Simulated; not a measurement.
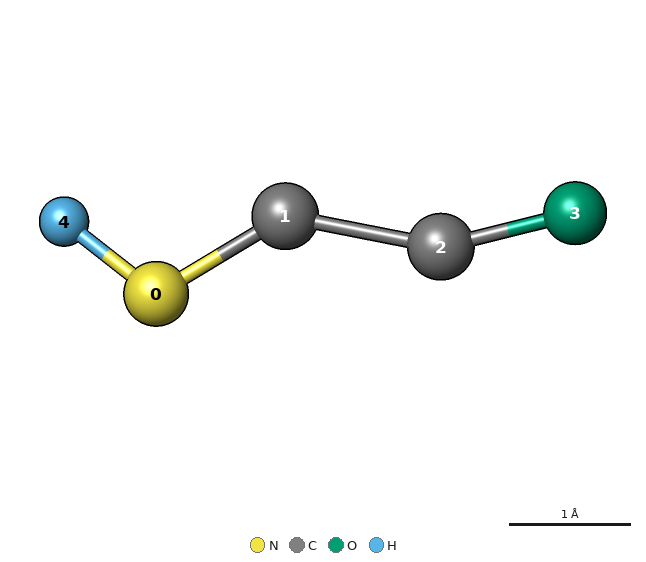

Starting geometry of the run. Atoms are numbered from 0, in the order of the input.

Input:

```yaml
crystal:
  periodic: [false, false, false]
  atoms:
    - {symbol: N, position_ang: [0.094465, 1.213940, 0.464592]}
    - {symbol: C, position_ang: [-0.038134, 0.157466, -0.191210]}
    - {symbol: C, position_ang: [0.052083, -1.176945, 0.052339]}
    - {symbol: O, position_ang: [0.009552, -2.299027, -0.235953]}
    - {symbol: H, position_ang: [-0.068067, 2.030866, -0.131067]}
basis:
  gaussian: {orbitals: "6-31G*"}
hamiltonian: {xc: {name: r2SCAN}}
md: {timestep: 1 fs, n_steps: 20, ensemble: nvt_nose_hoover, temperature: 700, initial_velocities: maxwell_boltzmann, seed: 79}
```

Command:

```sh
dft run in.yaml --threads 2 --pin off --events-out ev --progress --plain --max-ram 4352MiB
```

Result (its end):

```
mean field -5620.92823878 eV, -206.5653027731 hartree, gradient 1.3e-5 eV, S^2 0.000000; 1 other end points of the search recorded, 0 dependent functions left out
the calculation of the forces begins
reference -5620.92824286 eV, -206.5653029230 hartree; 14, 14 occupied and 48, 48 virtual orbitals, 677 factors
md step    20: t =    20.00 fs  T =   298.6 K  F+E_penalty+E_count = -5620.92823878 eV  E_kin = 0.115810 eV  conserved = -5620.81352896 eV  (54 SCF iters)
Total energy: -5620.92824286 eV, -206.5653029230 hartree
Atom 0 at     0.055893     1.240610     0.424761 Å, force    -0.164269     1.228677     0.069819 eV/Å
Atom 1 at    -0.008885     0.187402    -0.200677 Å, force    -0.031617    -1.605303    -0.412897 eV/Å
Atom 2 at     0.180058    -1.271339     0.236288 Å, force    -0.311130     0.995529    -0.593613 eV/Å
Atom 3 at    -0.063515    -2.272026    -0.326287 Å, force     0.202984    -0.448060     0.321538 eV/Å
Atom 4 at    -0.245792     1.999766    -0.222868 Å, force     0.304031    -0.170843     0.615154 eV/Å
Dipole moment:    -0.063023     0.363277    -0.142786 e Å
```

The run converged.

Time and hardware: the run behind this (5 atoms in its input) needed 25 s of wall time on 2 threads of Arm Neoverse V1. The host was shared, and the program was a development build.
